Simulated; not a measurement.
**Two runs on PbO**

System: PbO (2 atoms in the cell).
Method of run A: DFT PBEsol, scalar-relativistic, plane waves, PAW, no spin polarisation.

The structure was built on a prototype by a generator; it need not be a known phase. Text and figures count atoms from 1; the logs count them from 0 in places.

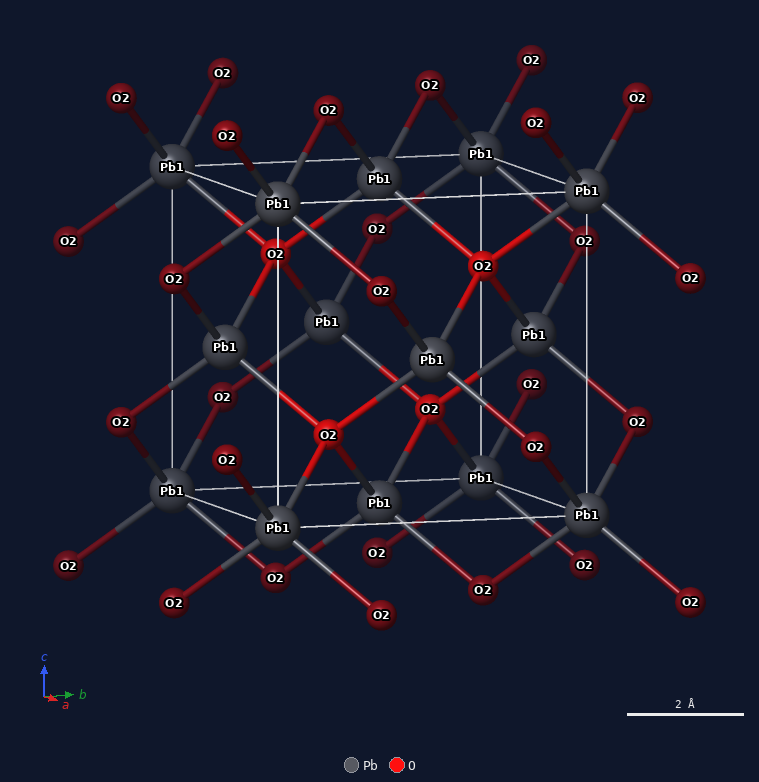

**Figure 1.** The input geometry (ball-and-stick view of the cell 4 times as large as that of the calculation, set on its symmetry axes, seen slightly off an axis; neighbours outside the cell are drawn fainter; atoms are numbered from 1 in the order of the input). An atom can appear more than once, as a periodic image. Near neighbours in the periodic cell (some may lie outside the picture): Pb has 4 O at 2.44 Å; O has 4 Pb at 2.44 Å.

The input, run A:
```yaml
crystal:
  lattice:
    - [0.0, 2.8202121344, 2.8202121344]
    - [2.8202121344, 0.0, 2.8202121344]
    - [2.8202121344, 2.8202121344, 0.0]
  atoms:
    - { symbol: Pb, position: [0.0, 0.0, 0.0] }
    - { symbol: O, position: [0.25, 0.25, 0.25] }
basis:
  ecutwfc: 420
  ecutrho_ratio: 4
kpoints:
  mp_grid: { grid: [10, 10, 10] }
hamiltonian:
  xc: pbesol
scf:
  occupations: { method: gaussian, width: 0.05 }
output:
  forces: true
  stress: true
  eigenvalues: true
```

Command:
```bash
dft run input.yaml --threads 4 --pin off --max-ram 8192MiB --backend cpu --events-out ev --progress --plain --runs-dir out
```

Hardware: 4 threads of AMD EPYC 7571, 16 GiB of memory available, shared host.

Output, shortened to warnings, some set-up lines, iterations and results (run A):
```
Basis set: ecut = 420 eV, 893 PW (Γ), exchange–correlation on 54×54×54 points (8 copies of the dense FFT grid, shifted against one another)
Symmetry: 24 space group operations
k-points: 47 of 1000 (time reversal used)
Initial density: superposition of atomic densities (neutral atoms: chi_scale 0, normalization atom), corrected by the library's trained network
[...]
SCF iter   1: F=—  HF=-12314.989149 eV  |F-HF|=—  |Δ(HF+E_count)|=         —  Δρ=1.88e-2  dr2=1.66e-1  ethr=1.77e-3  ⟨swp⟩=6.0  Hψ=3753  notcnv=0
SCF iter   2: F=—  HF=-12315.016520 eV  |F-HF|=—  |Δ(HF+E_count)|=   2.74e-2  Δρ=2.55e-2  dr2=2.90e-1  ethr=8.29e-4  ⟨swp⟩=2.2  Hψ=1702  notcnv=0
SCF iter   3: F=—  HF=-12314.961681 eV  |F-HF|=—  |Δ(HF+E_count)|=   5.48e-2  Δρ=6.53e-3  dr2=1.89e-2  ethr=8.29e-4  ⟨swp⟩=2.0  Hψ=944  notcnv=0
SCF iter   4: F=—  HF=-12314.958296 eV  |F-HF|=—  |Δ(HF+E_count)|=   3.39e-3  Δρ=7.10e-4  dr2=3.16e-4  ethr=9.45e-5  ⟨swp⟩=2.1  Hψ=1257  notcnv=0
SCF iter   5: F=—  HF=-12314.958245 eV  |F-HF|=—  |Δ(HF+E_count)|=   5.14e-5  Δρ=1.21e-4  dr2=6.02e-6  ethr=1.58e-6  ⟨swp⟩=2.0  Hψ=774  notcnv=0
SCF iter   6: F=—  HF=-12314.958248 eV  |F-HF|=—  |Δ(HF+E_count)|=   3.69e-6  Δρ=1.20e-5  dr2=6.79e-8  ethr=5.00e-10  ⟨swp⟩=5.8  Hψ=3713  notcnv=0
SCF iter   7: F=-12314.958248 eV  HF=-12314.958248 eV  |F-HF|=2.03e-9  |Δ(HF+E_count)|=   4.66e-8  Δρ=4.72e-6  dr2=6.84e-9  ethr=3.39e-10  ⟨swp⟩=2.1  Hψ=2165  notcnv=0
SCF 1 converged in 7 iterations: F = -12314.958248 eV  dr2 = 6.84e-9
SCF converged after 7 iterations
Free energy (F): -12314.958248 eV
Harris-Foulkes:  -12314.958248 eV  (|F-HF|=2.03e-9)
Internal energy: -12314.958248 eV  (E = F + TS)
E sigma→0 (E₀):  -12314.958248 eV
Fermi energy:    7.494017 eV
--- Per-component energies (eV) ---
  E_band       = -80.070527
  E_kinetic    = 459.638852
  E_local      = -1549.324276  (includes V_loc(G=0)·N_el)
  E_nonlocal   = 400.431797
  E_hartree    = 600.608298
  E_xc         = -291.670665
  E_vxc        = -225.723061  (∫ρ·V_xc dr)
  E_paw        = -10405.005509  (= ΣΔE_a)
  E_vpaw       = -366.314118  (= ΣTr[D̂ρ^β])
  E_aug_tail   = 0.002358  (compensation charges beyond the density's cutoff)
  E_ewald      = -1529.736508
  E_core_change = 0.097405  (= ΣΔE_core)
  E_smearing   = -0.000000  (= −TS)
  E_closure    = 0.000000  (closes the sum)
  Σ components = -12314.958248   (vs F -12314.958248, Δ=0.00e0)
--- Forces (eV/Å), atoms counted from 1 ---
  atom   1  Pb    -0.00000000     0.00000000    -0.00000000
  atom   2  O      0.00000000    -0.00000000    -0.00000000
  max |Σ_I F_I| component: 1.11e-16 eV/Å
--- Stress (GPa, compression-positive) ---
       -2.350053       0.000000      -0.000000
        0.000000      -2.350053       0.000000
       -0.000000       0.000000      -2.350053
  P = ⅓ Tr σ = -2.3501 GPa (-23.501 kbar)
```

The input of run B differs as follows (lines with − go, lines with + come):
```diff
-    - [0.0, 2.8202121344, 2.8202121344]
-    - [2.8202121344, 0.0, 2.8202121344]
-    - [2.8202121344, 2.8202121344, 0.0]
+    - [0.0, 2.786178388, 2.786178388]
+    - [2.786178388, 0.0, 2.786178388]
+    - [2.786178388, 2.786178388, 0.0]
```

Predict how the results change.

With the same functional and potentials, run B lies 6.0 meV per atom lower. The gap on the mesh goes from 0.43 to 0.33 eV. The pressure goes from −2.35 to 0.00 GPa. The volume per atom goes from 22.43 to 21.63 Å³. The cell is scaled evenly with the atoms at fixed fractional positions, so −ΔP/Δ ln V estimates the bulk modulus midway between the two volumes: about 64 GPa. The number of SCF iterations is the same. The plane waves at Γ go from 893 to 869.

Output, shortened to warnings, some set-up lines, iterations and results (run B):
```
Basis set: ecut = 420 eV, 869 PW (Γ), exchange–correlation on 54×54×54 points (8 copies of the dense FFT grid, shifted against one another)
Symmetry: 24 space group operations
k-points: 47 of 1000 (time reversal used)
Initial density: superposition of atomic densities (neutral atoms: chi_scale 0, normalization atom), corrected by the library's trained network
[...]
SCF iter   1: F=—  HF=-12315.002894 eV  |F-HF|=—  |Δ(HF+E_count)|=         —  Δρ=1.97e-2  dr2=1.75e-1  ethr=1.77e-3  ⟨swp⟩=5.9  Hψ=3768  notcnv=0
SCF iter   2: F=—  HF=-12315.029392 eV  |F-HF|=—  |Δ(HF+E_count)|=   2.65e-2  Δρ=2.61e-2  dr2=2.89e-1  ethr=8.76e-4  ⟨swp⟩=2.3  Hψ=1706  notcnv=0
SCF iter   3: F=—  HF=-12314.973192 eV  |F-HF|=—  |Δ(HF+E_count)|=   5.62e-2  Δρ=6.17e-3  dr2=1.58e-2  ethr=8.76e-4  ⟨swp⟩=2.0  Hψ=948  notcnv=0
SCF iter   4: F=—  HF=-12314.970382 eV  |F-HF|=—  |Δ(HF+E_count)|=   2.81e-3  Δρ=7.28e-4  dr2=3.16e-4  ethr=7.90e-5  ⟨swp⟩=2.3  Hψ=1296  notcnv=0
SCF iter   5: F=—  HF=-12314.970339 eV  |F-HF|=—  |Δ(HF+E_count)|=   4.32e-5  Δρ=1.20e-4  dr2=6.19e-6  ethr=1.58e-6  ⟨swp⟩=2.0  Hψ=776  notcnv=0
SCF iter   6: F=—  HF=-12314.970341 eV  |F-HF|=—  |Δ(HF+E_count)|=   2.01e-6  Δρ=1.30e-5  dr2=8.48e-8  ethr=5.00e-10  ⟨swp⟩=5.8  Hψ=3630  notcnv=0
SCF iter   7: F=-12314.970341 eV  HF=-12314.970341 eV  |F-HF|=1.62e-10  |Δ(HF+E_count)|=   4.54e-8  Δρ=3.53e-6  dr2=4.01e-9  ethr=4.24e-10  ⟨swp⟩=2.7  Hψ=2219  notcnv=0
SCF 1 converged in 7 iterations: F = -12314.970341 eV  dr2 = 4.01e-9
SCF converged after 7 iterations
Free energy (F): -12314.970341 eV
Harris-Foulkes:  -12314.970341 eV  (|F-HF|=1.62e-10)
Internal energy: -12314.970341 eV  (E = F + TS)
E sigma→0 (E₀):  -12314.970341 eV
Fermi energy:    7.972517 eV
--- Per-component energies (eV) ---
  E_band       = -71.781620
  E_kinetic    = 460.803033
  E_local      = -1521.166540  (includes V_loc(G=0)·N_el)
  E_nonlocal   = 400.514740
  E_hartree    = 590.441689
  E_xc         = -292.050325
  E_vxc        = -226.236209  (∫ρ·V_xc dr)
  E_paw        = -10405.190159  (= ΣΔE_a)
  E_vpaw       = -366.582614  (= ΣTr[D̂ρ^β])
  E_aug_tail   = 0.002373  (compensation charges beyond the density's cutoff)
  E_ewald      = -1548.422557
  E_core_change = 0.097405  (= ΣΔE_core)
  E_smearing   = -0.000000  (= −TS)
  E_closure    = 0.000000  (closes the sum)
  Σ components = -12314.970341   (vs F -12314.970341, Δ=0.00e0)
--- Forces (eV/Å), atoms counted from 1 ---
  atom   1  Pb    -0.00000000     0.00000000     0.00000000
  atom   2  O      0.00000000    -0.00000000    -0.00000000
  max |Σ_I F_I| component: 2.22e-16 eV/Å
--- Stress (GPa, compression-positive) ---
       -0.004723      -0.000000      -0.000000
        0.000000      -0.004723       0.000000
       -0.000000       0.000000      -0.004723
  P = ⅓ Tr σ = -0.0047 GPa (-0.047 kbar)
```

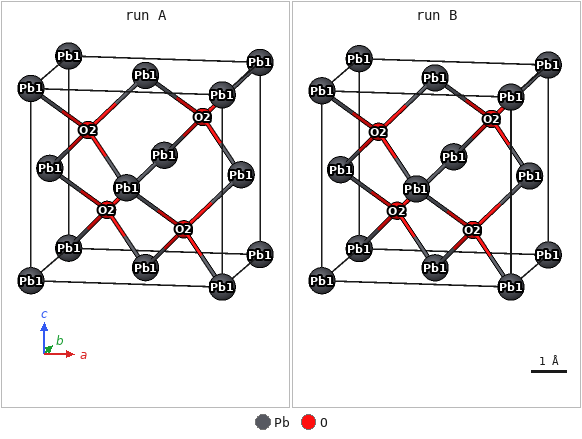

**Figure 2.** The two input geometries at one scale (ball-and-stick view of the cell 4 times as large as that of the calculation, set on its symmetry axes, seen slightly off an axis). The atoms keep their places relative to the cell (all moves are under 0.005 Å). The volume changes by −3.6 %, with a = b = c 5.640 → 5.572 Å (−1.2 %). Among the contacts that change: Pb1–O2 2.442 → 2.413 Å.

The two runs side by side:

| quantity | run A | run B |
| --- | --- | --- |
| outcome | converged | converged |
| free energy per atom (eV) | −6157.4791 | −6157.4852 |
| gap on the mesh (eV) | 0.43 | 0.33 |
| pressure (GPa) | −2.35 | 0.00 |
| volume per atom (Å³) | 22.43 | 21.63 |
| largest force (eV/Å) | 0.000 | 0.000 |
| SCF iterations | 7 | 7 |
| irreducible k-points | 47 | 47 |
| plane waves at Γ | 893 | 869 |
| wall time (shared host) | 2.1 s | 2 s |

For both runs: Spin–orbit coupling is left out, which matters for Pb.
